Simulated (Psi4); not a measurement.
**BLYP/cc-pVDZ run of H2SO4 (sulfuric acid)**

What is the energy change on altering one bond length of H2SO4 (sulfuric acid) at BLYP/cc-pVDZ? 

The results are computed with Psi4 1.11.

6 further runs of the same task are left out: 3 that didn't finish, 3 set aside as unsound or not needed. Runs told in other sessions of the task aren't counted.

## (1) The molecule

H2SO4: 7 atoms, total charge 0, spin state singlet. As SMILES, `O=S(=O)(O)O`. The coordinates come from a PBE0-D4/def2-TZVP relaxation. This is one conformer, not always the lowest.

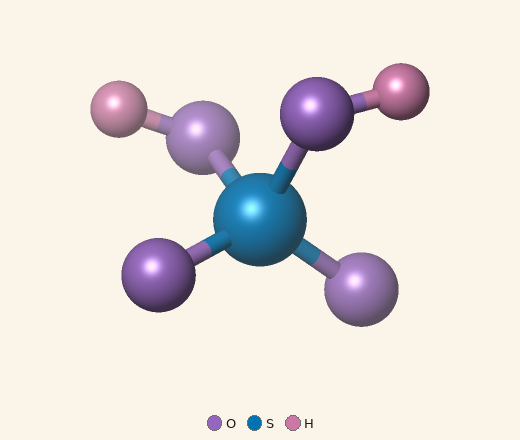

The structure, seen from a chosen angle (oxygen purple, sulfur blue, hydrogen pink).

## (2) The energy at BLYP/cc-pVDZ

File calc.in:

```
memory 2200 mb

molecule molecule1 {
  0 1
  O     -0.977140    -0.371350    -1.312510
  S     -0.435020    -0.127290    -0.027420
  O     -1.167740    -0.256280     1.177330
  O      0.179190     1.327270    -0.092530
  O      0.851910    -1.025550     0.157520
  H      0.309320     1.652230     0.809120
  H      1.239490    -1.199010    -0.711500
  symmetry c1
}

set basis cc-pVDZ
set puream true
set e_convergence 1e-09
set d_convergence 1e-08
set scf_type pk
set dft_radial_points 99
set dft_spherical_points 590

e, wfn = energy('blyp', return_wfn=True)
oeprop(wfn, 'MAYER_INDICES', 'WIBERG_LOWDIN_INDICES', 'LOWDIN_CHARGES')
print_variables()
```

The run is started by

```
$ psi4 -n 1 calc.in calc.out
```

calc.out:

```text
[...]
  Running in c1 symmetry.
[...]
  Nuclear repulsion =  290.956747901637414
[...]
  Multiplicity = 1
[...]
  Nalpha       = 25
  Nbeta        = 25
[...]
    Number of basis functions: 84
[...]
   @RKS iter   1:  -699.63444127379421    9.64471e-01   1.45034e-02 ADIIS/DIIS
[...]
   @RKS iter  12:  -700.15943923413863   -3.41061e-13   8.77595e-09 DIIS
[...]
    Orbital Energies [Eh]
    ---------------------
    Doubly Occupied:
       1A    -88.405250     2A    -18.854006     3A    -18.853975
       4A    -18.795317     5A    -18.795314     6A     -7.918618
       7A     -5.948891     8A     -5.948221     9A     -5.947103
      10A     -1.108413    11A     -0.984742    12A     -0.962655
      13A     -0.949932    14A     -0.625620    15A     -0.565408
      16A     -0.459529    17A     -0.444742    18A     -0.417138
      19A     -0.377142    20A     -0.350585    21A     -0.324806
      22A     -0.315408    23A     -0.276428    24A     -0.275184
      25A     -0.263549
[...]
  @RKS Final Energy:  -700.15943923413863
   => Energetics <=
    Nuclear Repulsion Energy =            290.9567479016374136
    One-Electron Energy =               -1542.2507268331423802
    Two-Electron Energy =                 612.1485139498438457
    DFT Exchange-Correlation Energy =     -61.0139742524773965
    Empirical Dispersion Energy =           0.0000000000000000
    VV10 Nonlocal Energy =                  0.0000000000000000
    Total Energy =                       -700.1594392341386310
[...]
 Multipole Moments:
 ------------------------------------------------------------------------------------
     Multipole            Electronic (a.u.)      Nuclear  (a.u.)        Total (a.u.)
 ------------------------------------------------------------------------------------
 L = 1.  Multiply by 2.5417464519 to convert [e a0] to [Debye]
 Dipole X            :         -0.8895486            2.0264325            1.1368839
 Dipole Y            :         -0.2602768            0.5929766            0.3326998
 Dipole Z            :         -0.0560840            0.1277215            0.0716375
 Magnitude           :                                                    1.1867291
[...]
```

Run time: 21 s. Hardware: 1 thread of Intel Xeon Platinum 8259CL at 2.50GHz (Skylake/Cascade Lake), shared host; peak memory 1.2 GiB.

## (3) The distorted shape

File input.json:

```json
{
  "schema_name": "qcschema_input",
  "schema_version": 1,
  "molecule": {
    "schema_name": "qcschema_molecule",
    "schema_version": 2,
    "symbols": ["O", "S", "O", "O", "O", "H", "H"],
    "geometry": [-2.77509494, -2.90076551, -2.38185049, -1.75063661, -2.43955895, 0.04661765, -3.13527674, -2.68331472, 2.3232652, 0.33862002, 2.50817679, -0.17485636, 0.68130863, -4.13702434, 0.3961036, 0.58453008, 3.12226219, 1.5290152, 1.41372868, -4.46481623, -1.24610619],
    "molecular_charge": 0,
    "molecular_multiplicity": 1,
    "fix_symmetry": "c1"
  },
  "driver": "energy",
  "model": {
    "method": "blyp",
    "basis": "cc-pVDZ"
  },
  "keywords": {
    "puream": true,
    "e_convergence": 1e-09,
    "d_convergence": 1e-08,
    "scf_type": "pk",
    "dft_radial_points": 99,
    "dft_spherical_points": 590
  }
}
```

The run is started by

```
$ psi4 --qcschema input.json -n 1 --memory 2200MB
```

stdout:

```text
[...]
  Running in c1 symmetry.
[...]
  Nuclear repulsion =  255.643004436094060
[...]
  Multiplicity = 1
[...]
  Nalpha       = 25
  Nbeta        = 25
[...]
    Number of basis functions: 84
[...]
   @RKS iter   1:  -699.25879949103660    8.19458e-01   1.59642e-02 DIIS/ADIIS
[...]
   @RKS iter  19:  -700.05649695948989   -1.36424e-12   1.46953e-09 DIIS
[...]
    Orbital Energies [Eh]
    ---------------------
    Doubly Occupied:
       1A    -88.392771     2A    -18.889822     3A    -18.845055
       4A    -18.842470     5A    -18.779133     6A     -7.913411
       7A     -5.943930     8A     -5.942934     9A     -5.939730
      10A     -1.112088    11A     -1.001682    12A     -0.986029
      13A     -0.826212    14A     -0.635749    15A     -0.518633
      16A     -0.472351    17A     -0.461427    18A     -0.417878
      19A     -0.356890    20A     -0.341639    21A     -0.335334
      22A     -0.323376    23A     -0.305081    24A     -0.240853
      25A     -0.197638
[...]
  @RKS Final Energy:  -700.05649695948989
   => Energetics <=
    Nuclear Repulsion Energy =            255.6430044360940599
    One-Electron Energy =               -1471.8330060844941727
    Two-Electron Energy =                 576.9502666594978564
    DFT Exchange-Correlation Energy =     -60.8167619705876987
    Empirical Dispersion Energy =           0.0000000000000000
    VV10 Nonlocal Energy =                  0.0000000000000000
    Total Energy =                       -700.0564969594898912
[...]
 Multipole Moments:
 ------------------------------------------------------------------------------------
     Multipole            Electronic (a.u.)      Nuclear  (a.u.)        Total (a.u.)
 ------------------------------------------------------------------------------------
 L = 1.  Multiply by 2.5417464519 to convert [e a0] to [Debye]
 Dipole X            :         -1.6795211            2.3256583            0.6461372
 Dipole Y            :         -2.1403457            1.3015970           -0.8387487
 Dipole Z            :         -0.0563617            0.0960017            0.0396400
 Magnitude           :                                                    1.0595111
[...]
```

The result, in JSON:

```text
{
 "driver": "energy",
 "model": {
  "method": "blyp",
  "basis": "cc-pVDZ"
 },
 "success": true,
 "return_result": -700.0564969594899,
 "properties": {
  "calcinfo_nbasis": 84,
  "calcinfo_nmo": 84,
  "calcinfo_nalpha": 25,
  "calcinfo_nbeta": 25,
  "calcinfo_natom": 7,
  "nuclear_repulsion_energy": 255.64300443609406,
  "return_energy": -700.0564969594899,
  "scf_one_electron_energy": -1471.8330060844942,
  "scf_two_electron_energy": 576.9502666594979,
  "scf_xc_energy": -60.8167619705877,
  "scf_dipole_moment": [0.6461371690184692, -0.8387486537858453, 0.03964000794504918],
  "scf_total_energy": -700.0564969594899,
  "scf_iterations": 19
 }
}
```

It took 23 s on 1 thread of Intel Xeon Platinum 8259CL at 2.50GHz (Skylake/Cascade Lake), shared host; peak memory 1.1 GiB.

## (4) What came out

Level: BLYP/cc-pVDZ.

| quantity | value |
| --- | --- |
| first shape: total energy | -700.15944 Eh |
| first shape: dipole moment | 3.02 D |
| first shape: HOMO energy | -7.17 eV |
| first shape: LUMO energy | -0.29 eV |
| first shape: HOMO–LUMO gap | 6.88 eV |
| distorted shape: total energy | -700.05650 Eh |
| distorted shape: dipole moment | 2.69 D |
| distorted shape: HOMO energy | -5.38 eV |
| distorted shape: LUMO energy | -5.15 eV |
| distorted shape: HOMO–LUMO gap | 0.23 eV |
| energy change with the S2–O4 bond stretched from 1.580 to 2.845 Å | 2.801 eV |

One bond (distorted shape) is far stretched, which a spin-restricted single reference describes badly; a broken-symmetry solution may lie lower. With the S2–O4 bond stretched from 1.580 to 2.845 Å the energy rises by 2.80 eV (65 kcal/mol). The first shape isn't relaxed at this level, so the change isn't measured from a minimum. A restricted reference can't describe the breaking bond well at this length.
